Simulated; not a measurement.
## Run report: AlGaAsN, geometry relaxation (part 1 of 2)

- system: AlGaAsN (P3m1, 4 atoms in the cell)
- method: DFT PBE, scalar-relativistic, plane waves, PAW, no spin polarisation

Figures and captions count atoms from 1; the log counts them from 0 in places.

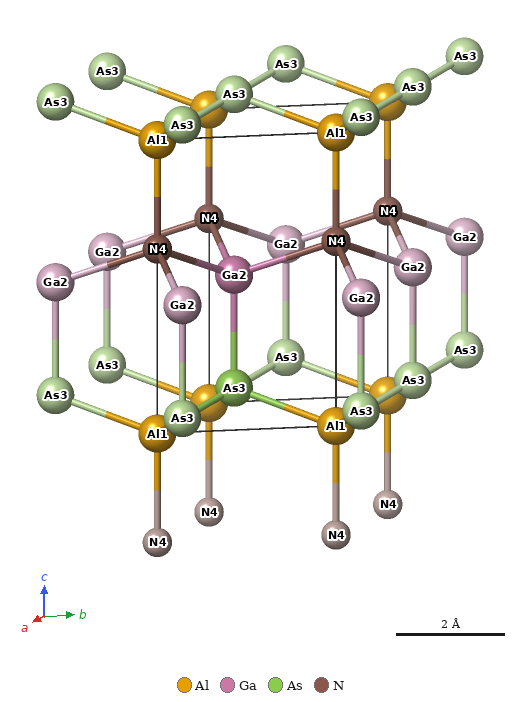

*The structure as given in the input (ball-and-stick view of the cell of the calculation, seen slightly off an axis; neighbours outside the cell are drawn fainter; atoms are numbered from 1 in the order of the input). An atom can appear more than once, as a periodic image.*

Input file:
```yaml
crystal:
  lattice:
    - [3.4242176407, 0.0, 0.0]
    - [-1.7121088203, 2.9654594649, 0.0]
    - [0.0, 0.0, 5.5489046289]
  atoms:
    - { symbol: Al, position: [0.0, 0.0, 0.99926377] }
    - { symbol: Ga, position: [0.6666666667, 0.3333333333, 0.49717421] }
    - { symbol: As, position: [0.6666666667, 0.3333333333, 0.11180364] }
    - { symbol: "N", position: [0.0, 0.0, 0.62815839] }
basis:
  ecutwfc: 420
kpoints:
  mp_grid: { grid: [6, 6, 4] }
hamiltonian:
  xc: pbe
scf:
  occupations: { method: gaussian, width: 0.1 }
output:
  forces: true
  stress: true
  eigenvalues: true
relax:
  adjacent_minimum: "off"
  f_tol: 0.05
  max_steps: 80
  cell: { stress_tol: 0.5 }
```

Hardware: 2 threads of Arm Neoverse V2, 128 GiB of memory available, shared host.

Launched with:
```bash
dft run input.yaml --threads 2 --pin off --max-ram 7168MiB --backend cpu --events-out ev --progress --plain --runs-dir out
```

Log:
```
Engine: dft, aarch64-unknown-linux-gnu
Pseudopotentials: kind: paw
Pseudopotential: Al, paw, valence charge 3, recommended cutoff 420 eV (normal), Al.paw
Pseudopotential: Ga, paw, valence charge 13, recommended cutoff 420 eV (normal), Ga.paw
Pseudopotential: As, paw, valence charge 15, recommended cutoff 420 eV (normal), As.paw
Pseudopotential: N, paw, valence charge 5, recommended cutoff 420 eV (normal), N.paw
Functional definition: PBE
  parameter kappa = 0.804
  parameter beta = 0.06672455060314922
  exchange = pbe_x(kappa = kappa, mu = beta*pi^2/3)
  correlation = pbe_c(beta = beta)
Crystal: 4 atoms, lattice volume = 56.346 Å³
Basis set: ecut = 420 eV, 1099 PW (Γ), exchange–correlation on 48×48×80 points (8 copies of the dense FFT grid, shifted against one another)
Bands: 22, of which v1, the nominal top of the filled ones, is band 18 counted from 1 (17 counted from 0)
Symmetry: 6 space group operations
Space group: P3m1 (ITA 156), of the structure as read, at distance tolerance 3.8e-5 Å
k-points: 24 of 144 (time reversal used)
Non-local potential: Al, projectors of the file, l = 0: 2, l = 1: 2, l = 2: 1
Non-local potential: Ga, projectors of the file, l = 0: 2, l = 1: 2, l = 2: 3, l = 3: 1
Non-local potential: As, projectors of the file, l = 0: 2, l = 1: 2, l = 2: 3, l = 3: 1
Non-local potential: N, projectors of the file, l = 0: 2, l = 1: 2, l = 2: 1
PAW form: soft (Blöchl's): semilocal exchange-correlation on the pseudo side does not see the compensation charge
PAW one-centre angular grid: Al, 110 points (default); XC on 64 Gauss nodes
PAW one-centre angular grid: Ga, 590 points (default); XC on 64 Gauss nodes
PAW one-centre angular grid: As, 590 points (default); XC on 64 Gauss nodes
PAW one-centre angular grid: N, 110 points (default); XC on 64 Gauss nodes
Initial density: superposition of atomic densities (neutral atoms: chi_scale 0, normalization atom), corrected by the library's trained network
Initial wavefunctions: pseudopotential atomic-orbital guess
Functional: x = pbe(κ = 0.804, μ = 0.2195149727645171), c = pbe(β = 0.06672455060314922)
SCF iter   1: F=—  HF=-9558.691375 eV  |F-HF|=—  |Δ(HF+E_count)|=         —  Δρ=2.21e-3  dr2=3.61e-3  ethr=1.77e-3  ⟨swp⟩=5.7  Hψ=2436  notcnv=0
preconditioner: auto → Resta (q_TF=auto, 2.532 Å⁻¹)  ε∞=4.3  [insulator: Δε(μ)=0.828 eV  Ē_g=13.851 eV  σ=0.100 eV  W_gap=1.00  n_scr=22 (ndim 8)  ℏωp=25.2 eV  f_vac=0.005  D(μ)=0.00/eV (n_scr^D=0)  ε∞_Penn≈4.3]
SCF iter   2: F=—  HF=-9558.691419 eV  |F-HF|=—  |Δ(HF+E_count)|=   4.39e-5  Δρ=1.34e-3  dr2=1.11e-3  ethr=1.00e-5  ⟨swp⟩=2.4  Hψ=957  notcnv=0
SCF iter   3: F=—  HF=-9558.691360 eV  |F-HF|=—  |Δ(HF+E_count)|=   5.89e-5  Δρ=7.33e-4  dr2=4.24e-4  ethr=3.09e-6  ⟨swp⟩=2.0  Hψ=709  notcnv=0
SCF iter   4: F=—  HF=-9558.691268 eV  |F-HF|=—  |Δ(HF+E_count)|=   9.20e-5  Δρ=1.61e-4  dr2=1.56e-5  ethr=1.18e-6  ⟨swp⟩=2.0  Hψ=675  notcnv=0
SCF iter   5: F=—  HF=-9558.691347 eV  |F-HF|=—  |Δ(HF+E_count)|=   7.90e-5  Δρ=5.48e-5  dr2=1.36e-6  ethr=4.34e-8  ⟨swp⟩=2.0  Hψ=840  notcnv=0
SCF iter   6: F=—  HF=-9558.691346 eV  |F-HF|=—  |Δ(HF+E_count)|=   9.52e-7  Δρ=2.79e-5  dr2=3.25e-7  ethr=3.78e-9  ⟨swp⟩=2.0  Hψ=837  notcnv=0
SCF iter   7: F=-9558.691346 eV  HF=-9558.691346 eV  |F-HF|=2.20e-8  |Δ(HF+E_count)|=   1.43e-8  Δρ=9.71e-6  dr2=5.79e-8  ethr=2.78e-10  ⟨swp⟩=5.0  Hψ=2346  notcnv=0
SCF 1 converged in 7 iterations: F = -9558.691346 eV  dr2 = 5.79e-8
  greatest PAW one-centre occupation: 0.999 electrons in one spin orbital (limit 2), on the As atom at site 2 (counted from 0), in its partial waves of l = 2
relax step   1: F+E_penalty+E_count = -9558.69134641 eV  Δ(F+E_penalty+E_count) = +0.000e0 eV  max|allowed force component| = 6.793e0 eV/Å  Δτ_max = 0.0000 Å  P = +37.648 GPa  Ω = 56.346 Å³  (7 SCF iters, dr2 threshold 1.00e-7 eV, accepted)
Crystal: 4 atoms, lattice volume = 63.328 Å³
Basis set: ecut = 420 eV, 1237 PW (Γ), exchange–correlation on 48×48×80 points (8 copies of the dense FFT grid, shifted against one another)
Initial density: handed on by an earlier stage of this run
Initial wavefunctions: those handed on with the density
iter 1 solved again at ethr=6.74e-4 eV; its pass at ethr=3.10e-3 eV (dr2=2.42e-1 eV) is discarded
SCF iter   1: F=—  HF=-9561.200362 eV  |F-HF|=—  |Δ(HF+E_count)|=         —  Δρ=2.71e-2  dr2=2.43e-1  ethr=6.74e-4  ⟨swp⟩=1.0  Hψ=3530  notcnv=0
preconditioner: auto → Resta (q_TF=auto, 2.483 Å⁻¹)  ε∞=4.1  [insulator: Δε(μ)=0.172 eV  Ē_g=13.510 eV  σ=0.100 eV  W_gap=0.67  n_scr=22 (ndim 8)  ℏωp=23.8 eV  f_vac=0.026  D(μ)=0.32/eV (n_scr^D=0)  ε∞_Penn≈4.1]
SCF iter   2: F=—  HF=-9561.151487 eV  |F-HF|=—  |Δ(HF+E_count)|=   4.89e-2  Δρ=1.34e-2  dr2=5.51e-2  ethr=6.74e-4  ⟨swp⟩=3.5  Hψ=941  notcnv=0
SCF iter   3: F=—  HF=-9561.147924 eV  |F-HF|=—  |Δ(HF+E_count)|=   3.56e-3  Δρ=2.43e-3  dr2=4.15e-3  ethr=1.53e-4  ⟨swp⟩=2.0  Hψ=1056  notcnv=0
SCF iter   4: F=—  HF=-9561.147108 eV  |F-HF|=—  |Δ(HF+E_count)|=   8.17e-4  Δρ=1.03e-3  dr2=9.78e-4  ethr=1.15e-5  ⟨swp⟩=2.0  Hψ=961  notcnv=0
SCF iter   5: F=—  HF=-9561.147459 eV  |F-HF|=—  |Δ(HF+E_count)|=   3.51e-4  Δρ=3.00e-4  dr2=8.47e-5  ethr=2.72e-6  ⟨swp⟩=2.0  Hψ=798  notcnv=0
SCF iter   6: F=—  HF=-9561.147651 eV  |F-HF|=—  |Δ(HF+E_count)|=   1.92e-4  Δρ=1.79e-4  dr2=1.67e-5  ethr=2.35e-7  ⟨swp⟩=2.5  Hψ=983  notcnv=0
SCF iter   7: F=—  HF=-9561.147643 eV  |F-HF|=—  |Δ(HF+E_count)|=   8.62e-6  Δρ=5.58e-5  dr2=1.85e-6  ethr=4.63e-8  ⟨swp⟩=2.9  Hψ=1083  notcnv=0
SCF iter   8: F=—  HF=-9561.147645 eV  |F-HF|=—  |Δ(HF+E_count)|=   2.06e-6  Δρ=3.94e-5  dr2=1.12e-6  ethr=1.11e-9  ⟨swp⟩=7.2  Hψ=2866  notcnv=0
SCF iter   9: F=-9561.147645 eV  HF=-9561.147645 eV  |F-HF|=2.16e-8  |Δ(HF+E_count)|=   1.24e-7  Δρ=8.16e-6  dr2=3.92e-8  ethr=1.11e-9  ⟨swp⟩=3.5  Hψ=2080  notcnv=0
SCF 2 converged in 9 iterations: F = -9561.147645 eV  dr2 = 3.92e-8
relax step   2: F+E_penalty+E_count = -9561.14764453 eV  Δ(F+E_penalty+E_count) = -2.456e0 eV  max|allowed force component| = 2.434e0 eV/Å  Δτ_max = 0.1950 Å  P = +9.190 GPa  Ω = 63.328 Å³  energy of the carried Pulay correction = -8.725e-3 eV  (9 SCF iters, dr2 threshold 4.00e-7 eV, accepted)
Crystal: 4 atoms, lattice volume = 66.202 Å³
Basis set: ecut = 420 eV, 1287 PW (Γ), exchange–correlation on 48×48×80 points (8 copies of the dense FFT grid, shifted against one another)
iter 1 solved again at ethr=2.31e-4 eV; its pass at ethr=3.10e-3 eV (dr2=8.30e-2 eV) is discarded
SCF iter   1: F=—  HF=-9561.490522 eV  |F-HF|=—  |Δ(HF+E_count)|=         —  Δρ=1.05e-2  dr2=8.28e-2  ethr=2.31e-4  ⟨swp⟩=1.2  Hψ=3469  notcnv=0
preconditioner: auto → Resta (q_TF=auto, 2.465 Å⁻¹)  ε∞=4.1  [insulator: Δε(μ)=0.314 eV  Ē_g=13.219 eV  σ=0.100 eV  W_gap=0.87  n_scr=22 (ndim 8)  ℏωp=23.3 eV  f_vac=0.014  D(μ)=0.36/eV (n_scr^D=0)  ε∞_Penn≈4.1]
SCF iter   2: F=—  HF=-9561.476141 eV  |F-HF|=—  |Δ(HF+E_count)|=   1.44e-2  Δρ=4.99e-3  dr2=1.56e-2  ethr=2.30e-4  ⟨swp⟩=2.1  Hψ=733  notcnv=0
SCF iter   3: F=—  HF=-9561.474797 eV  |F-HF|=—  |Δ(HF+E_count)|=   1.34e-3  Δρ=2.21e-3  dr2=3.24e-3  ethr=4.33e-5  ⟨swp⟩=2.8  Hψ=1075  notcnv=0
SCF iter   4: F=—  HF=-9561.474831 eV  |F-HF|=—  |Δ(HF+E_count)|=   3.49e-5  Δρ=6.08e-4  dr2=3.14e-4  ethr=9.00e-6  ⟨swp⟩=2.3  Hψ=709  notcnv=0
SCF iter   5: F=—  HF=-9561.474661 eV  |F-HF|=—  |Δ(HF+E_count)|=   1.71e-4  Δρ=3.01e-4  dr2=5.49e-5  ethr=8.72e-7  ⟨swp⟩=2.0  Hψ=875  notcnv=0
SCF iter   6: F=—  HF=-9561.474647 eV  |F-HF|=—  |Δ(HF+E_count)|=   1.37e-5  Δρ=9.37e-5  dr2=1.03e-5  ethr=1.52e-7  ⟨swp⟩=2.0  Hψ=960  notcnv=0
SCF iter   7: F=—  HF=-9561.474649 eV  |F-HF|=—  |Δ(HF+E_count)|=   1.32e-6  Δρ=3.78e-5  dr2=9.20e-7  ethr=2.87e-8  ⟨swp⟩=2.0  Hψ=831  notcnv=0
SCF iter   8: F=-9561.474650 eV  HF=-9561.474650 eV  |F-HF|=3.51e-8  |Δ(HF+E_count)|=   1.52e-6  Δρ=1.02e-5  dr2=7.90e-8  ethr=1.11e-9  ⟨swp⟩=6.9  Hψ=2835  notcnv=0
SCF 3 converged in 8 iterations: F = -9561.474650 eV  dr2 = 7.90e-8
relax step   3: F+E_penalty+E_count = -9561.47465003 eV  Δ(F+E_penalty+E_count) = -3.270e-1 eV  max|allowed force component| = 4.667e-1 eV/Å  Δτ_max = 0.1233 Å  P = +2.005 GPa  Ω = 66.202 Å³  energy of the carried Pulay correction = -1.203e-2 eV  (8 SCF iters, dr2 threshold 4.00e-7 eV, accepted)
Crystal: 4 atoms, lattice volume = 67.076 Å³
Basis set: ecut = 420 eV, 1293 PW (Γ), exchange–correlation on 48×48×80 points (8 copies of the dense FFT grid, shifted against one another)
iter 1 solved again at ethr=1.09e-5 eV; its pass at ethr=3.10e-3 eV (dr2=3.94e-3 eV) is discarded
SCF iter   1: F=—  HF=-9561.493036 eV  |F-HF|=—  |Δ(HF+E_count)|=         —  Δρ=2.15e-3  dr2=4.16e-3  ethr=1.09e-5  ⟨swp⟩=2.0  Hψ=3004  notcnv=0
preconditioner: auto → Resta (q_TF=auto, 2.460 Å⁻¹)  ε∞=4.1  [insulator: Δε(μ)=0.415 eV  Ē_g=13.153 eV  σ=0.100 eV  W_gap=0.89  n_scr=22 (ndim 8)  ℏωp=23.1 eV  f_vac=0.012  D(μ)=0.38/eV (n_scr^D=0)  ε∞_Penn≈4.1]
SCF iter   2: F=—  HF=-9561.492217 eV  |F-HF|=—  |Δ(HF+E_count)|=   8.20e-4  Δρ=1.04e-3  dr2=6.89e-4  ethr=1.09e-5  ⟨swp⟩=2.2  Hψ=644  notcnv=0
SCF iter   3: F=—  HF=-9561.492173 eV  |F-HF|=—  |Δ(HF+E_count)|=   4.34e-5  Δρ=2.56e-4  dr2=5.43e-5  ethr=1.91e-6  ⟨swp⟩=2.1  Hψ=869  notcnv=0
SCF iter   4: F=—  HF=-9561.491906 eV  |F-HF|=—  |Δ(HF+E_count)|=   2.67e-4  Δρ=1.39e-4  dr2=1.76e-5  ethr=1.51e-7  ⟨swp⟩=2.0  Hψ=957  notcnv=0
SCF iter   5: F=—  HF=-9561.491909 eV  |F-HF|=—  |Δ(HF+E_count)|=   2.51e-6  Δρ=6.79e-5  dr2=3.73e-6  ethr=4.90e-8  ⟨swp⟩=2.3  Hψ=777  notcnv=0
SCF iter   6: F=—  HF=-9561.491909 eV  |F-HF|=—  |Δ(HF+E_count)|=   6.59e-7  Δρ=2.58e-5  dr2=6.33e-7  ethr=1.03e-8  ⟨swp⟩=2.0  Hψ=947  notcnv=0
SCF iter   7: F=-9561.491910 eV  HF=-9561.491910 eV  |F-HF|=8.21e-8  |Δ(HF+E_count)|=   2.60e-7  Δρ=9.47e-6  dr2=7.61e-8  ethr=1.11e-9  ⟨swp⟩=6.1  Hψ=2491  notcnv=0
SCF 4 converged in 7 iterations: F = -9561.491910 eV  dr2 = 7.61e-8
relax step   4: F+E_penalty+E_count = -9561.49190983 eV  Δ(F+E_penalty+E_count) = -1.726e-2 eV  max|allowed force component| = 1.230e-1 eV/Å  Δτ_max = 0.0204 Å  P = +1.040 GPa  Ω = 67.076 Å³  energy of the carried Pulay correction = -1.301e-2 eV  (7 SCF iters, dr2 threshold 4.00e-7 eV, accepted)
Crystal: 4 atoms, lattice volume = 67.923 Å³
Basis set: ecut = 420 eV, 1305 PW (Γ), exchange–correlation on 48×48×80 points (8 copies of the dense FFT grid, shifted against one another)
iter 1 solved again at ethr=6.83e-6 eV; its pass at ethr=3.10e-3 eV (dr2=2.46e-3 eV) is discarded
SCF iter   1: F=—  HF=-9561.495169 eV  |F-HF|=—  |Δ(HF+E_count)|=         —  Δρ=1.86e-3  dr2=2.44e-3  ethr=6.83e-6  ⟨swp⟩=2.0  Hψ=2949  notcnv=0
preconditioner: auto → Resta (q_TF=auto, 2.454 Å⁻¹)  ε∞=4.1  [insulator: Δε(μ)=0.406 eV  Ē_g=13.102 eV  σ=0.100 eV  W_gap=0.89  n_scr=22 (ndim 8)  ℏωp=23.0 eV  f_vac=0.013  D(μ)=0.38/eV (n_scr^D=0)  ε∞_Penn≈4.1]
SCF iter   2: F=—  HF=-9561.494593 eV  |F-HF|=—  |Δ(HF+E_count)|=   5.76e-4  Δρ=8.17e-4  dr2=4.90e-4  ethr=6.78e-6  ⟨swp⟩=2.0  Hψ=672  notcnv=0
SCF iter   3: F=—  HF=-9561.494533 eV  |F-HF|=—  |Δ(HF+E_count)|=   6.01e-5  Δρ=3.26e-4  dr2=8.85e-5  ethr=1.36e-6  ⟨swp⟩=2.2  Hψ=814  notcnv=0
SCF iter   4: F=—  HF=-9561.494271 eV  |F-HF|=—  |Δ(HF+E_count)|=   2.61e-4  Δρ=1.12e-4  dr2=1.04e-5  ethr=2.46e-7  ⟨swp⟩=2.5  Hψ=825  notcnv=0
SCF iter   5: F=—  HF=-9561.494276 eV  |F-HF|=—  |Δ(HF+E_count)|=   4.80e-6  Δρ=4.60e-5  dr2=1.46e-6  ethr=2.89e-8  ⟨swp⟩=2.0  Hψ=957  notcnv=0
SCF iter   6: F=-9561.494276 eV  HF=-9561.494276 eV  |F-HF|=1.97e-7  |Δ(HF+E_count)|=   1.94e-7  Δρ=1.46e-5  dr2=1.74e-7  ethr=1.11e-9  ⟨swp⟩=7.0  Hψ=2953  notcnv=0
SCF 5 converged in 6 iterations: F = -9561.494276 eV  dr2 = 1.74e-7
relax step   5: F+E_penalty+E_count = -9561.49427622 eV  Δ(F+E_penalty+E_count) = -2.366e-3 eV  max|allowed force component| = 5.004e-2 eV/Å  Δτ_max = 0.0088 Å  P = -0.199 GPa  Ω = 67.923 Å³  energy of the carried Pulay correction = -1.394e-2 eV  (6 SCF iters, dr2 threshold 4.00e-7 eV, accepted)
Crystal: 4 atoms, lattice volume = 67.815 Å³
iter 1 solved again at ethr=1.58e-7 eV; its pass at ethr=3.10e-3 eV (dr2=5.69e-5 eV) is discarded
SCF iter   1: F=—  HF=-9561.494823 eV  |F-HF|=—  |Δ(HF+E_count)|=         —  Δρ=3.17e-4  dr2=5.88e-5  ethr=1.58e-7  ⟨swp⟩=2.0  Hψ=2900  notcnv=0
preconditioner: auto → Resta (q_TF=auto, 2.455 Å⁻¹)  ε∞=4.1  [insulator: Δε(μ)=0.405 eV  Ē_g=13.113 eV  σ=0.100 eV  W_gap=0.91  n_scr=22 (ndim 8)  ℏωp=23.0 eV  f_vac=0.012  D(μ)=0.39/eV (n_scr^D=0)  ε∞_Penn≈4.1]
SCF iter   2: F=—  HF=-9561.494550 eV  |F-HF|=—  |Δ(HF+E_count)|=   2.73e-4  Δρ=1.52e-4  dr2=1.19e-5  ethr=1.58e-7  ⟨swp⟩=2.0  Hψ=668  notcnv=0
SCF iter   3: F=—  HF=-9561.494549 eV  |F-HF|=—  |Δ(HF+E_count)|=   1.87e-6  Δρ=6.26e-5  dr2=2.27e-6  ethr=3.32e-8  ⟨swp⟩=2.2  Hψ=791  notcnv=0
SCF iter   4: F=-9561.494548 eV  HF=-9561.494548 eV  |F-HF|=1.45e-8  |Δ(HF+E_count)|=   1.96e-7  Δρ=1.29e-5  dr2=1.21e-7  ethr=4.35e-10  ⟨swp⟩=4.1  Hψ=2641  notcnv=0
SCF 6 converged in 4 iterations: F = -9561.494548 eV  dr2 = 1.21e-7
relax step   6: F+E_penalty+E_count = -9561.49454833 eV  Δ(F+E_penalty+E_count) = -2.721e-4 eV  max|allowed force component| = 4.974e-3 eV/Å  Δτ_max = 0.0017 Å  P = +0.006 GPa  Ω = 67.815 Å³  energy of the carried Pulay correction = -1.382e-2 eV  (4 SCF iters, dr2 threshold 1.57e-7 eV, accepted)
Basis set: ecut = 420 eV, 1293 PW (Γ), exchange–correlation on 50×50×90 points (8 copies of the dense FFT grid, shifted against one another)
Initial wavefunctions: pseudopotential atomic-orbital guess (no wavefunctions were taken with the density)
iter 1 solved again at ethr=5.46e-7 eV; its pass at ethr=3.10e-3 eV (dr2=1.96e-4 eV) is discarded
SCF iter   1: F=—  HF=-9561.518925 eV  |F-HF|=—  |Δ(HF+E_count)|=         —  Δρ=1.55e-3  dr2=2.00e-4  ethr=5.46e-7  ⟨swp⟩=2.3  Hψ=3521  notcnv=0
preconditioner: auto → Resta (q_TF=auto, 2.455 Å⁻¹)  ε∞=4.1  [insulator: Δε(μ)=0.405 eV  Ē_g=13.114 eV  σ=0.100 eV  W_gap=0.91  n_scr=22 (ndim 8)  ℏωp=23.0 eV  f_vac=0.011  D(μ)=0.39/eV (n_scr^D=0)  ε∞_Penn≈4.1]
SCF iter   2: F=—  HF=-9561.526639 eV  |F-HF|=—  |Δ(HF+E_count)|=   7.71e-3  Δρ=7.72e-4  dr2=6.17e-5  ethr=5.46e-7  ⟨swp⟩=2.0  Hψ=828  notcnv=0
SCF iter   3: F=—  HF=-9561.528607 eV  |F-HF|=—  |Δ(HF+E_count)|=   1.97e-3  Δρ=3.79e-4  dr2=6.93e-6  ethr=1.71e-7  ⟨swp⟩=2.0  Hψ=644  notcnv=0
SCF iter   4: F=—  HF=-9561.529236 eV  |F-HF|=—  |Δ(HF+E_count)|=   6.29e-4  Δρ=2.01e-5  dr2=1.21e-7  ethr=1.92e-8  ⟨swp⟩=2.1  Hψ=831  notcnv=0
SCF iter   5: F=—  HF=-9561.529231 eV  |F-HF|=—  |Δ(HF+E_count)|=   5.03e-6  Δρ=6.71e-6  dr2=2.05e-8  ethr=3.36e-10  ⟨swp⟩=2.0  Hψ=956  notcnv=0
SCF iter   6: F=—  HF=-9561.529231 eV  |F-HF|=—  |Δ(HF+E_count)|=   4.22e-8  Δρ=2.99e-6  dr2=4.69e-9  ethr=1.11e-11  ⟨swp⟩=4.4  Hψ=1934  notcnv=0
SCF iter   7: F=-9561.529231 eV  HF=-9561.529231 eV  |F-HF|=3.18e-10  |Δ(HF+E_count)|=   1.12e-8  Δρ=8.64e-7  dr2=7.10e-10  ethr=1.11e-11  ⟨swp⟩=4.0  Hψ=1873  notcnv=0
SCF 7 converged in 7 iterations: F = -9561.529231 eV  dr2 = 7.10e-10
```

Cost: the PBE cell relaxation behind this (4 atoms in its input) needed 21 s of wall time on 2 threads of Arm Neoverse V2. The machine was shared with other jobs. The program was a development build.
